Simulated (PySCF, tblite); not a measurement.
# C₃H₃F: bond homolysis

What do calculations give for the bond homolysis of C₃H₃F (`C#CCF`)?

Computed with tblite 0.8.0 and PySCF 2.14.0 and routines of our own; the level stands in each step. Atoms count from 0.

## Step 1: The starting structure

7 atoms, charge 0, multiplicity 1; geometry from: start built from the parent or by distance geometry.

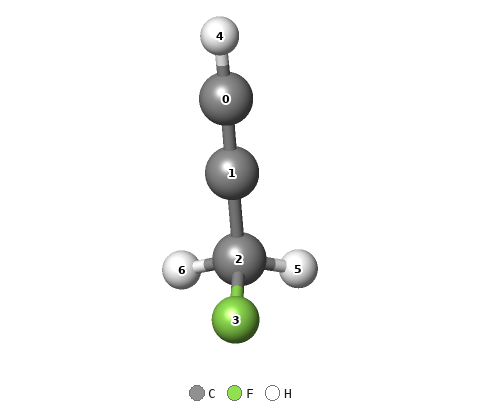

The starting geometry (carbon grey, fluorine green, hydrogen white).

## Step 2: Geometry optimisation with GFN2-xTB

Job settings and geometry (Å):

```
{"job": {"kind": "relax", "xc": "GFN2-xTB", "basis": "xTB"}, "charge": 0, "multiplicity": 1}
C      1.633900    -0.249400    -0.413100
C      0.479400    -0.064700    -0.022100
C     -0.874600     0.105600     0.489500
F     -1.506800     1.077300    -0.333700
H      2.604900    -0.413400    -0.763200
H     -0.918100     0.402600     1.542000
H     -1.412200    -0.848200     0.346100
```

On the command line:

```sh
$ OMP_NUM_THREADS=1 python redox_run.py task.json out
```

One launch serves the whole session: the jobs run in the order shown.

Standard output:

```text
step      E/eV     max force
  0    -342.71378    3.874
  1    -342.45147   10.939
  2    -342.82634    0.717
  3    -342.84051    0.459
  4    -342.85372    0.266
  5    -342.85552    0.157
  6    -342.85767    0.099
  7    -342.85825    0.096
  8    -342.85854    0.060
  9    -342.85872    0.056
 10    -342.85902    0.076
 11    -342.85934    0.077
 12    -342.85963    0.060
 13    -342.85986    0.063
 14    -342.86009    0.061
 15    -342.86029    0.065
 16    -342.86039    0.036
 17    -342.86041    0.009
```

Along the way: (the energy doesn't fall at every step)

```csv
step,energy from step 0 (eV),largest force (eV/Å)
0,0.0000,3.8741
1,0.2623,10.9387
2,-0.1126,0.7173
3,-0.1267,0.4594
4,-0.1399,0.2657
5,-0.1417,0.1571
6,-0.1439,0.0993
7,-0.1445,0.0959
8,-0.1448,0.0597
9,-0.1449,0.0557
10,-0.1452,0.0763
11,-0.1456,0.0773
12,-0.1458,0.0601
13,-0.1461,0.0633
14,-0.1463,0.0610
15,-0.1465,0.0649
16,-0.1466,0.0359
17,-0.1466,0.0091
```

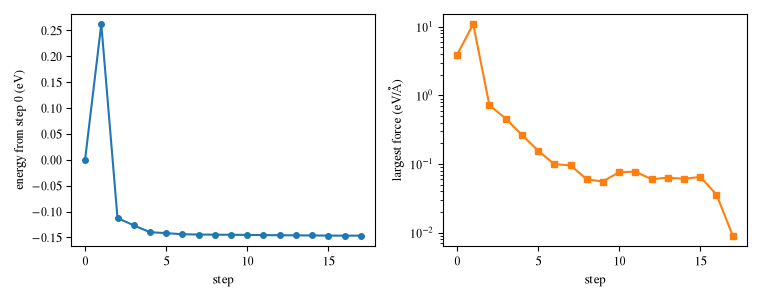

Energy and force, step by step.

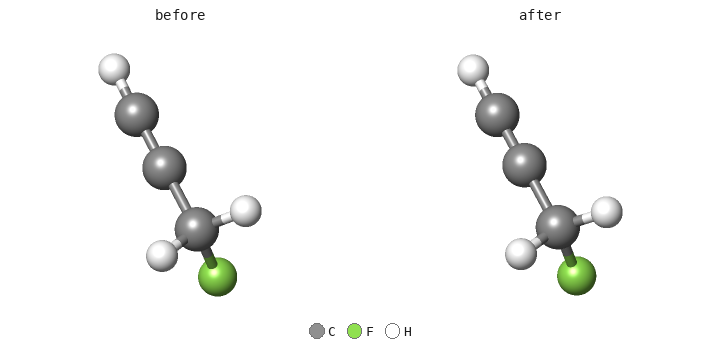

Before and after, at one scale.

Distances of close pairs at the start and the end, largest changes first:

```csv
bond,before (Å),after (Å),change (Å)
C2–F3,1.422,1.377,-0.045
C0–C1,1.233,1.196,-0.036
C1–C2,1.457,1.449,-0.009
C2–H6,1.104,1.097,-0.007
C0–H4,1.045,1.049,+0.004
C2–H5,1.094,1.097,+0.003
```

The final coordinates are the input of the step that follows.

## Step 3: Vibrational analysis with GFN2-xTB

Job settings and geometry (Å):

```
{"job": {"kind": "ir", "xc": "GFN2-xTB", "basis": "xTB"}, "charge": 0, "multiplicity": 1}
C      1.611954    -0.246684    -0.408620
C      0.495330    -0.111340    -0.001111
C     -0.865599     0.090401     0.453094
F     -1.502341     1.059315    -0.290130
H      2.595458    -0.378973    -0.748626
H     -0.878106     0.428877     1.496707
H     -1.450030    -0.831787     0.344122
```

Standard output:

```text
mode    cm-1     km/mol
  1     190.4      3.17
  2     280.0      0.76
  3     506.6      6.77
  4     641.3     25.52
  5     684.0     14.64
  6     956.0     28.89
  7     961.9      1.14
  8    1034.0     71.63
  9    1190.1      5.41
 10    1298.0      9.91
 11    1405.8      1.88
 12    2291.7      1.22
 13    2912.0     19.95
 14    2921.8     23.70
 15    3398.9      8.86
ZPE 123.649  H(298)-E 137.906  G(298)-E 53.997 kJ/mol  S 281.43 J/(mol K)
```

The strongest bands and the atoms that carry them (share of the mass-weighted mode):

```csv
cm⁻¹,km/mol,atoms
641,25.5,"H4 83 %, C0 12 %"
684,14.6,"H4 80 %, C0 13 %"
956,28.9,"C2 51 %, F3 15 %, C0 15 %"
1034,71.6,"C2 52 %, F3 24 %"
1298,9.9,"H5 38 %, H6 38 %, C2 22 %"
2912,19.9,"H6 47 %, H5 45 %"
2922,23.7,"H5 49 %, H6 47 %"
3399,8.9,"H4 86 %, C0 13 %"
```

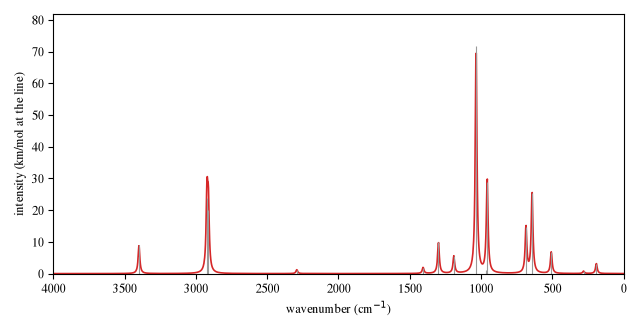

The infrared spectrum from these modes, unscaled. Lines are broadened to a width of 14 cm⁻¹ (Lorentzian).

## Step 4: Geometry optimisation at PBE0-D3(BJ)/def2-SVP

The job, as its differences from that of step 3:

```diff
@@ -1,2 +1,2 @@
-{"job": {"kind": "ir", "xc": "GFN2-xTB", "basis": "xTB"}, "charge": 0, "multiplicity": 1}
+{"job": {"xc": "PBE0", "basis": "def2-SVP", "d3": "d3bj", "grid": 1, "kind": "geom"}, "charge": 0, "multiplicity": 1}
 C      1.611954    -0.246684    -0.408620
```

Standard output:

```text
step   0  E = -215.47550605  max force = 0.021663
step   1  E = -215.47689777  max force = 0.003665
step   2  E = -215.47692283  max force = 0.000278
step   3  E = -215.47694694  max force = 0.002500
step   4  E = -215.47680263  max force = 0.007710
step   5  E = -215.47690718  max force = 0.004613
step   6  E = -215.47695099  max force = 0.003090
step   7  E = -215.47695939  max force = 0.001103
step   8  E = -215.47696347  max force = 0.000241
optimisation converged
```

Run time: 11 s. Hardware: 1 thread of Arm Neoverse V1, shared host.

The steps of the relaxation: (the energy doesn't fall at every step)

```csv
step,energy from step 0 (eV),largest force component (eV/Å)
0,0.0000,1.1140
1,-0.0379,0.1885
2,-0.0386,0.0143
3,-0.0392,0.1286
4,-0.0353,0.3965
5,-0.0381,0.2372
6,-0.0393,0.1589
7,-0.0395,0.0567
8,-0.0397,0.0124
```

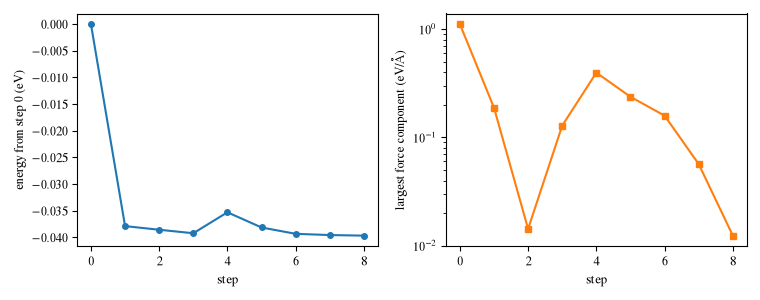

Energy and force, step by step.

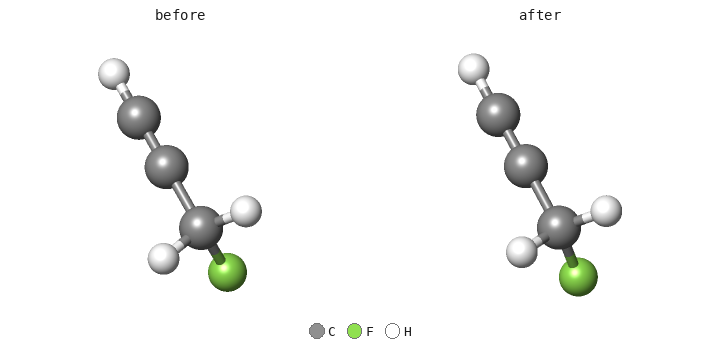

The geometry before (left) and after (right).

Close pairs (by a distance rule), those that changed most:

```csv
bond,before (Å),after (Å),change (Å)
C0–H4,1.049,1.075,+0.026
C0–C1,1.196,1.210,+0.013
C1–C2,1.449,1.458,+0.009
C2–F3,1.377,1.369,-0.009
C2–H5,1.097,1.104,+0.007
C2–H6,1.097,1.104,+0.007
```

The final coordinates are the input of the step that follows.

```csv
at the end point,value
point group (found at 0.08 Å tolerance),Cs
"rotational constants (GHz, main isotopes)","36.587, 4.580, 4.179"
dipole moment (D),1.70
```

## Step 5: Harmonic vibrations (C3H3F): PBE0-D3(BJ)/def2-SVP

Job settings and geometry (Å):

```
{"job": {"xc": "PBE0", "basis": "def2-SVP", "d3": "d3bj", "grid": 2, "kind": "hessian"}, "charge": 0, "multiplicity": 1}
C      1.608680    -0.270040    -0.437899
C      0.480411    -0.089689    -0.040582
C     -0.876224     0.115588     0.453298
F     -1.487529     1.178397    -0.154692
H      2.611253    -0.430205    -0.789855
H     -0.850467     0.296287     1.542207
H     -1.478757    -0.791731     0.272731
```

Standard output:

```text
coarse grid: 6208 points
cycle   1  E = -215.3953355453  dE =  3.982e-01  |g| = 5.096e-01  |ddm| = 2.826e+00
cycle   2  E = -215.3685509944  dE =  2.678e-02  |g| = 6.608e-01  |ddm| = 1.099e+00
cycle   3  E = -215.4428162087  dE = -7.427e-02  |g| = 9.349e-02  |ddm| = 6.312e-01
cycle   4  E = -215.4441643007  dE = -1.348e-03  |g| = 5.740e-02  |ddm| = 1.111e-01
cycle   5  E = -215.4449533064  dE = -7.890e-04  |g| = 1.296e-02  |ddm| = 4.980e-02
cycle   6  E = -215.4449945882  dE = -4.128e-05  |g| = 2.186e-03  |ddm| = 1.397e-02
cycle   7  E = -215.4449958292  dE = -1.241e-06  |g| = 4.883e-04  |ddm| = 2.376e-03
final grid: 61344 points
cycle   8  E = -215.4769340283  dE = -1.385e-05  |g| = 5.044e-03  |ddm| = 1.438e-02
cycle   9  E = -215.4769316418  dE =  2.387e-06  |g| = 6.488e-03  |ddm| = 9.272e-03
cycle  10  E = -215.4769395343  dE = -7.892e-06  |g| = 9.083e-04  |ddm| = 5.263e-03
cycle  11  E = -215.4769396957  dE = -1.614e-07  |g| = 3.607e-04  |ddm| = 9.696e-04
cycle  12  E = -215.4769397277  dE = -3.197e-08  |g| = 8.243e-05  |ddm| = 3.396e-04
cycle  13  E = -215.4769397292  dE = -1.570e-09  |g| = 6.869e-06  |ddm| = 7.214e-05
cycle  14  E = -215.4769397293  dE = -9.152e-12  |g| = 2.704e-06  |ddm| = 9.680e-06
converged SCF energy = -215.4769397293

mode    cm-1
  1     214.4
  2     323.7
  3     564.1
  4     688.5
  5     746.9
  6     964.6
  7    1016.0
  8    1128.7
  9    1261.6
 10    1404.6
 11    1467.4
 12    2256.0
 13    3056.4
 14    3109.8
 15    3490.3
ZPE 129.753  H(298)-E 143.472  G(298)-E 60.545 kJ/mol  S 278.14 J/(mol K)
```

Wall time 32 s (1 thread of Arm Neoverse V1, shared host); peak memory 1.1 GiB.

Zero-point energy 129.75 kJ/mol (xTB gave 123.65).

## Step 6: Single point (C3H3F): M06-2X/def2-TZVP

Geometry: PBE0-D3(BJ)/def2-SVP.

The job, as its differences from that of step 5:

```diff
@@ -1,2 +1,2 @@
-{"job": {"xc": "PBE0", "basis": "def2-SVP", "d3": "d3bj", "grid": 2, "kind": "hessian"}, "charge": 0, "multiplicity": 1}
+{"job": {"kind": "sp", "xc": "M06-2X", "basis": "def2-TZVP", "grid": 3}, "charge": 0, "multiplicity": 1}
 C      1.608680    -0.270040    -0.437899
```

Standard output:

```text
coarse grid: 28256 points
cycle   1  E = -215.8313672199  dE =  5.169e-01  |g| = 5.083e-01  |ddm| = 2.820e+00
cycle   2  E = -215.8313794218  dE = -1.220e-05  |g| = 5.653e-01  |ddm| = 8.962e-01
cycle   3  E = -215.8809965382  dE = -4.962e-02  |g| = 6.946e-02  |ddm| = 5.502e-01
cycle   4  E = -215.8815011359  dE = -5.046e-04  |g| = 4.831e-02  |ddm| = 7.625e-02
cycle   5  E = -215.8820266961  dE = -5.256e-04  |g| = 1.198e-02  |ddm| = 4.005e-02
cycle   6  E = -215.8820567844  dE = -3.009e-05  |g| = 2.981e-03  |ddm| = 1.723e-02
cycle   7  E = -215.8820589041  dE = -2.120e-06  |g| = 3.080e-04  |ddm| = 3.320e-03
final grid: 86040 points
cycle   8  E = -215.8826091006  dE = -6.547e-06  |g| = 1.522e-03  |ddm| = 1.850e-02
cycle   9  E = -215.8826092000  dE = -9.945e-08  |g| = 1.496e-03  |ddm| = 4.549e-03
cycle  10  E = -215.8826095268  dE = -3.267e-07  |g| = 2.237e-04  |ddm| = 2.100e-03
cycle  11  E = -215.8826095322  dE = -5.470e-09  |g| = 1.803e-04  |ddm| = 3.728e-04
cycle  12  E = -215.8826095398  dE = -7.528e-09  |g| = 3.925e-05  |ddm| = 1.324e-04
converged SCF energy = -215.8826095398
```

Run time: 6.2 s. Hardware: 1 thread of Arm Neoverse V1, shared host; peak memory 0.62 GiB.

## Step 7: Optimising the geometry with GFN2-xTB

This step treats C₂H radical, labelled `[C]#C` (the label fixes atoms and charge, not where charge and spin sit).

Job settings and geometry (Å):

```
{"job": {"kind": "relax", "xc": "GFN2-xTB", "basis": "xTB"}, "charge": 0, "multiplicity": 2}
C      1.624900    -0.276200    -0.443200
C      0.469700    -0.081000    -0.063600
H      2.628700    -0.437800    -0.786700
```

Standard output:

```text
step      E/eV     max force
  0    -124.48409    4.022
  1    -124.23548   10.732
  2    -124.56542    0.978
  3    -124.57054    0.268
  4    -124.57108    0.022
  5    -124.57109    0.010
  6    -124.57109    0.021
  7    -124.57110    0.036
  8    -124.57112    0.038
  9    -124.57112    0.019
 10    -124.57112    0.003
```

Along the way: (the energy doesn't fall at every step)

```csv
step,energy from step 0 (eV),largest force (eV/Å)
0,0.0000,4.0222
1,0.2486,10.7318
2,-0.0813,0.9778
3,-0.0864,0.2676
4,-0.0870,0.0221
5,-0.0870,0.0103
6,-0.0870,0.0207
7,-0.0870,0.0355
8,-0.0870,0.0378
9,-0.0870,0.0192
10,-0.0870,0.0032
```

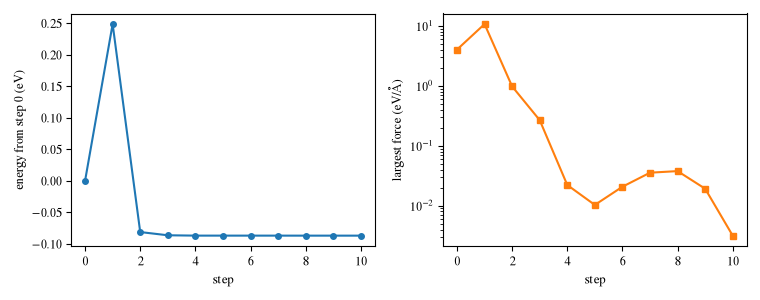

Energy and force, step by step.

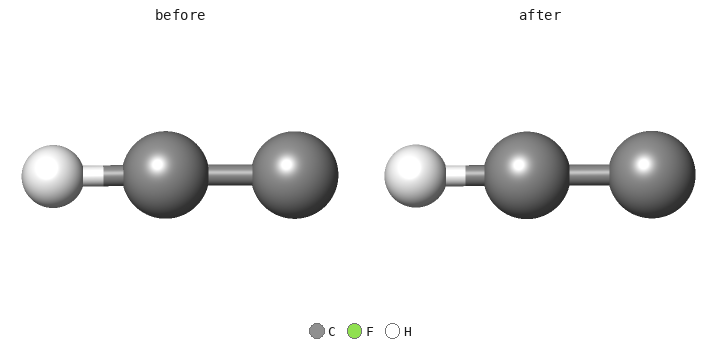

Before and after, at one scale.

Distances of close pairs at the start and the end, largest changes first:

```csv
bond,before (Å),after (Å),change (Å)
C0–C1,1.232,1.192,-0.040
C0–H2,1.073,1.059,-0.014
```

The next job starts from the end point, and lists it.

## Step 8: Vibrational analysis with GFN2-xTB

Job settings and geometry (Å):

```
{"job": {"kind": "ir", "xc": "GFN2-xTB", "basis": "xTB"}, "charge": 0, "multiplicity": 2}
C      1.615940    -0.271807    -0.445143
C      0.499322    -0.087297    -0.071158
H      2.608044    -0.435906    -0.777141
```

Standard output:

```text
mode    cm-1     km/mol
  1     396.7      5.53
  2     396.9      5.53
  3    2203.5      0.65
  4    3231.6     27.08
ZPE 37.255  H(298)-E 47.573  G(298)-E -15.690 kJ/mol  S 212.19 J/(mol K)
```

Which atoms move in the most intense modes:

```csv
cm⁻¹,km/mol,atoms
397,5.5,"H2 73 %, C0 22 %"
397,5.5,"H2 73 %, C0 22 %"
2204,0.7,"C1 51 %, C0 39 %, H2 10 %"
3232,27.1,"H2 86 %, C0 13 %"
```

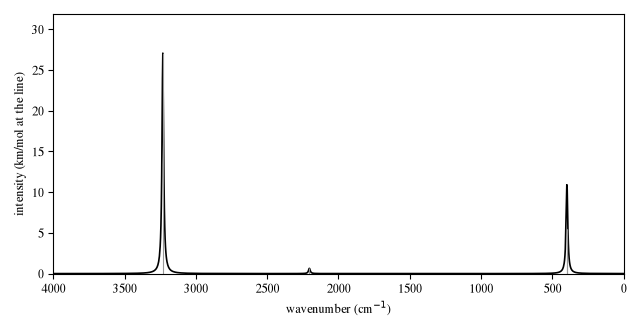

The infrared spectrum from these modes, unscaled. Lines are broadened to a width of 14 cm⁻¹ (Lorentzian).

## Step 9: Optimising the geometry at PBE0-D3(BJ)/def2-SVP

This step treats C2H radical, labelled `[C]#C` (the label fixes atoms and charge, not where charge and spin sit).

Job settings and geometry (Å):

```
{"job": {"xc": "PBE0", "basis": "def2-SVP", "d3": "d3bj", "grid": 1, "kind": "geom"}, "charge": 0, "multiplicity": 2}
C      1.615940    -0.271807    -0.445143
C      0.499322    -0.087297    -0.071158
H      2.608044    -0.435906    -0.777141
```

Standard output:

```text
step   0  E = -76.45020176  max force = 0.040844
step   1  E = -76.45123136  max force = 0.003069
step   2  E = -76.45123484  max force = 0.000331
optimisation converged
```

Wall time 1 s (1 thread of Arm Neoverse V1, shared host).

Relaxation path:

```csv
step,energy from step 0 (eV),largest force component (eV/Å)
0,0.0000,2.1003
1,-0.0280,0.1578
2,-0.0281,0.0170
```

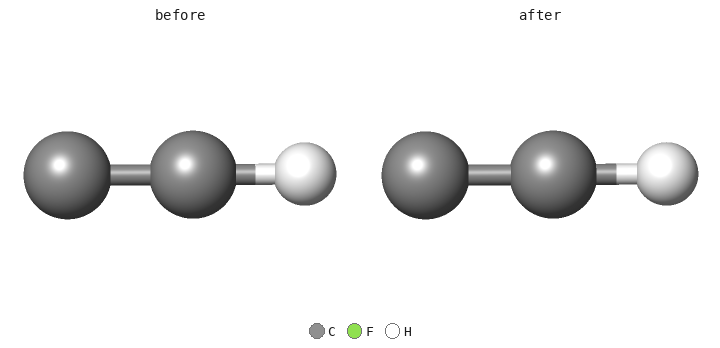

The geometry before (left) and after (right).

Close pairs (by a distance rule), those that changed most:

```csv
bond,before (Å),after (Å),change (Å)
C0–C1,1.192,1.212,+0.020
C0–H2,1.059,1.076,+0.017
```

The next job starts from the end point, and lists it.

```csv
at the end point,value
point group (found at 0.08 Å tolerance),Cinfv
"rotational constants (GHz, main isotopes)","43.737, 43.737"
dipole moment (D),0.75
⟨S²⟩,0.792
```

## Step 10: Harmonic vibrations (C2H radical): PBE0-D3(BJ)/def2-SVP

Job settings and geometry (Å):

```
{"job": {"xc": "PBE0", "basis": "def2-SVP", "d3": "d3bj", "grid": 2, "kind": "hessian"}, "charge": 0, "multiplicity": 2}
C      1.617077    -0.272176    -0.445274
C      0.481222    -0.083783    -0.065788
H      2.625279    -0.438994    -0.782364
```

Standard output:

```text
coarse grid: 2792 points
cycle   1  E = -76.4113487528  dE =  1.484e-01  |g| = 2.080e-01  |ddm| = 1.437e+00
cycle   2  E = -76.3891058669  dE =  2.224e-02  |g| = 2.974e-01  |ddm| = 5.914e-01
cycle   3  E = -76.4317605639  dE = -4.265e-02  |g| = 9.463e-02  |ddm| = 2.775e-01
cycle   4  E = -76.4369785107  dE = -5.218e-03  |g| = 1.448e-02  |ddm| = 8.847e-02
cycle   5  E = -76.4373821658  dE = -4.037e-04  |g| = 6.845e-03  |ddm| = 2.938e-02
cycle   6  E = -76.4375771507  dE = -1.950e-04  |g| = 3.988e-03  |ddm| = 2.288e-02
cycle   7  E = -76.4376774947  dE = -1.003e-04  |g| = 5.910e-04  |ddm| = 2.945e-02
cycle   8  E = -76.4376789140  dE = -1.419e-06  |g| = 8.838e-05  |ddm| = 3.460e-03
final grid: 27792 points
cycle   9  E = -76.4512434577  dE = -5.264e-06  |g| = 1.509e-03  |ddm| = 5.457e-03
cycle  10  E = -76.4512428392  dE =  6.186e-07  |g| = 1.944e-03  |ddm| = 2.710e-03
cycle  11  E = -76.4512445642  dE = -1.725e-06  |g| = 6.744e-04  |ddm| = 1.772e-03
cycle  12  E = -76.4512448300  dE = -2.658e-07  |g| = 5.000e-05  |ddm| = 5.894e-04
cycle  13  E = -76.4512448374  dE = -7.392e-09  |g| = 3.109e-05  |ddm| = 1.208e-04
cycle  14  E = -76.4512448428  dE = -5.460e-09  |g| = 1.323e-05  |ddm| = 1.608e-04
cycle  15  E = -76.4512448441  dE = -1.228e-09  |g| = 2.697e-06  |ddm| = 1.115e-04
cycle  16  E = -76.4512448441  dE = -5.065e-11  |g| = 1.615e-06  |ddm| = 1.852e-05
converged SCF energy = -76.4512448441

mode    cm-1
  1     542.2
  2     545.2
  3    2105.1
  4    3475.5
ZPE 39.883  H(298)-E 49.578  G(298)-E -12.725 kJ/mol  S 208.96 J/(mol K)
```

Run time: 4.3 s. Hardware: 1 thread of Arm Neoverse V1, shared host.

Zero-point energy 39.88 kJ/mol (xTB gave 37.26).

## Step 11: Single point (C2H radical): M06-2X/def2-TZVP

Geometry: PBE0-D3(BJ)/def2-SVP.

Job settings and geometry (Å):

```
{"job": {"kind": "sp", "xc": "M06-2X", "basis": "def2-TZVP", "grid": 3}, "charge": 0, "multiplicity": 2}
C      1.617077    -0.272176    -0.445274
C      0.481222    -0.083783    -0.065788
H      2.625279    -0.438994    -0.782364
```

Standard output:

```text
coarse grid: 12832 points
cycle   1  E = -76.5812163980  dE =  1.708e-01  |g| = 1.924e-01  |ddm| = 1.085e+00
cycle   2  E = -76.5891114954  dE = -7.895e-03  |g| = 1.810e-01  |ddm| = 6.104e-01
cycle   3  E = -76.6028057974  dE = -1.369e-02  |g| = 7.575e-02  |ddm| = 1.602e-01
cycle   4  E = -76.6060521306  dE = -3.246e-03  |g| = 1.486e-02  |ddm| = 1.421e-01
cycle   5  E = -76.6064268170  dE = -3.747e-04  |g| = 7.287e-03  |ddm| = 5.125e-02
cycle   6  E = -76.6065543982  dE = -1.276e-04  |g| = 3.939e-03  |ddm| = 1.504e-02
cycle   7  E = -76.6066272228  dE = -7.282e-05  |g| = 1.528e-03  |ddm| = 2.079e-02
cycle   8  E = -76.6066321651  dE = -4.942e-06  |g| = 9.080e-04  |ddm| = 9.765e-03
final grid: 38048 points
cycle   9  E = -76.6069190646  dE = -3.546e-06  |g| = 8.781e-04  |ddm| = 6.635e-03
cycle  10  E = -76.6069194779  dE = -4.133e-07  |g| = 8.071e-04  |ddm| = 4.805e-03
cycle  11  E = -76.6069198433  dE = -3.654e-07  |g| = 3.611e-04  |ddm| = 1.280e-03
cycle  12  E = -76.6069200354  dE = -1.922e-07  |g| = 2.229e-04  |ddm| = 1.051e-03
cycle  13  E = -76.6069202409  dE = -2.055e-07  |g| = 1.130e-04  |ddm| = 1.274e-03
cycle  14  E = -76.6069203272  dE = -8.632e-08  |g| = 5.531e-05  |ddm| = 9.061e-04
cycle  15  E = -76.6069203557  dE = -2.850e-08  |g| = 3.824e-05  |ddm| = 6.337e-04
cycle  16  E = -76.6069203721  dE = -1.642e-08  |g| = 1.792e-05  |ddm| = 5.574e-04
cycle  17  E = -76.6069203748  dE = -2.707e-09  |g| = 5.648e-06  |ddm| = 3.163e-04
converged SCF energy = -76.6069203748
```

Run time: 3 s. Hardware: 1 thread of Arm Neoverse V1, shared host.

(Part 1 of 4 ends here.)
